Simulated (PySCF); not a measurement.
## Electronic structure of C3H10N2Si (SMILES [SiH3][C@H]1CCNN1) in real space

```xyz
16

Si   -1.9984   -0.4914    0.2018
C    -0.3977   -0.2254   -0.8086
C     0.3137    1.1046   -0.4705
C     1.3026    0.6891    0.6310
N     0.9843   -0.7249    0.8546
N     0.5388   -1.2621   -0.3836
H    -1.7574   -0.2527    1.6205
H    -2.9830    0.4839   -0.2919
H    -2.4579   -1.8550   -0.0464
H    -0.5806   -0.3220   -1.8802
H     0.8448    1.5036   -1.3374
H    -0.3874    1.8617   -0.1249
H     2.3418    0.8454    0.3012
H     1.1499    1.2317    1.5651
H     1.7641   -1.2627    1.2187
H     1.3148   -1.3148   -1.0607
```

Geometry: GFN2-xTB.

Computed with PySCF 2.14.0, PBE0/pcSseg-1, SCF density, gas phase, non-relativistic.

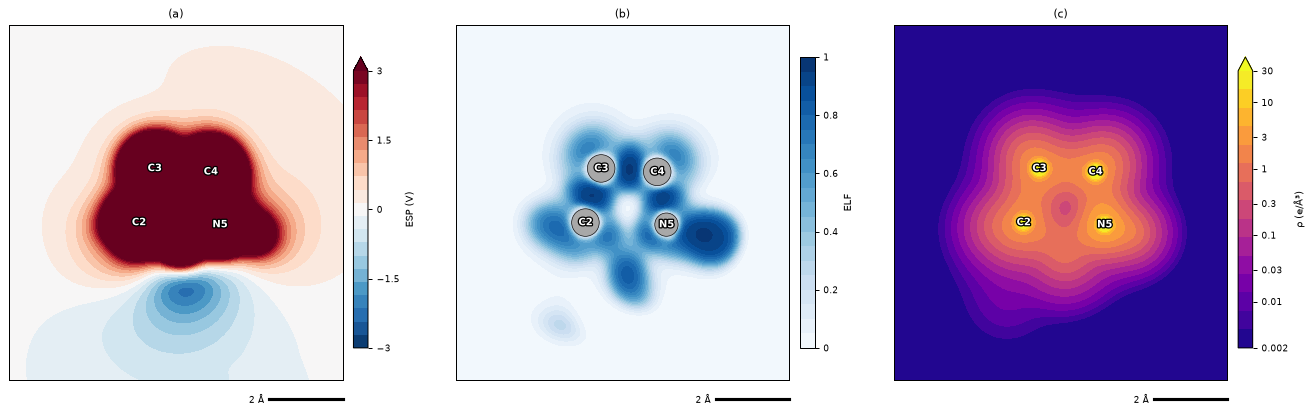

Figure 1. (a) electrostatic potential; (b) ELF; (c) total electron density on the plane of atoms C3, C4 and N5. Grey discs cover the atomic cores in the ELF map.

> Read the bonding off the picture.

Atoms in the plane: C and N.
C–N (1.47 Å): ρ is about 1.9 e/Å³ halfway; the ELF peaks at about 0.95 between the atoms: localised, covalent bonding.
C–C (1.54 Å): ρ is about 1.6 e/Å³ halfway; the ELF peaks at about 0.95 between the atoms (a shared electron pair).
The ELF also peaks beside N6, away from the bonds: lone-pair regions.
In this plane, outside the dense part of the molecule, the potential is most negative (−2.2 V) near N6, which lies off the plane.

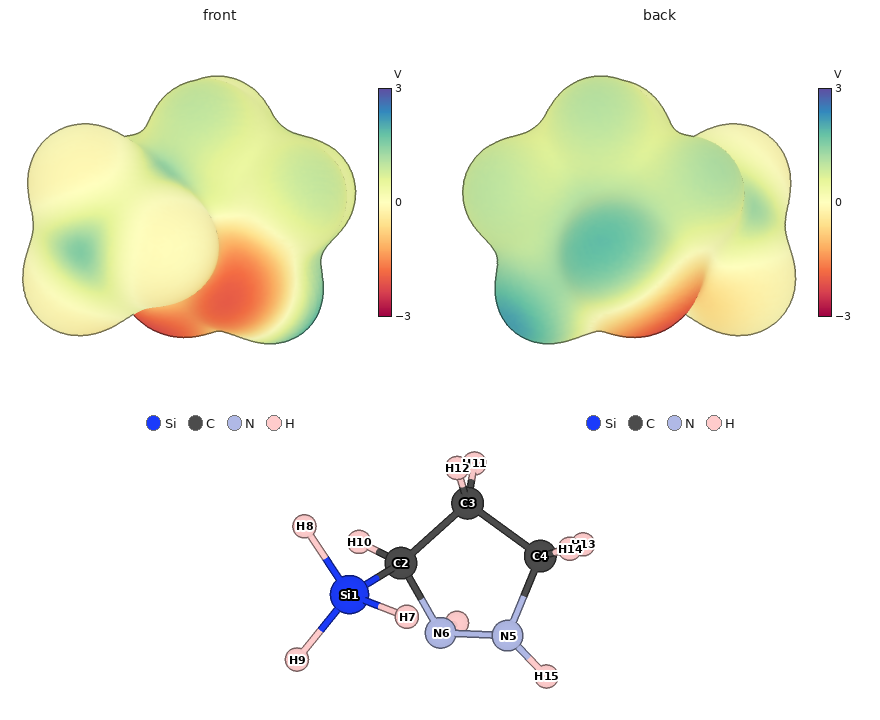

Figure 2. The molecular electrostatic potential painted on the density surface at 0.004 e/bohr³, seen from the front and from behind; red is negative and blue positive. The bare structure is drawn below in the same view.

> Where is the surface potential most negative and most positive?

The most negative region (about −2.1 V) lies over N6, the most positive (about +2.0 V) over H15. N6 is a likely acceptor of a hydrogen bond.

The PBE0/pcSseg-1 NMR shielding run behind this (16 atoms in its input) needed 23 s of wall time on one thread of Arm Neoverse V1, with a peak memory of 0.74 GiB. The host was shared with other jobs, which can slow a run.
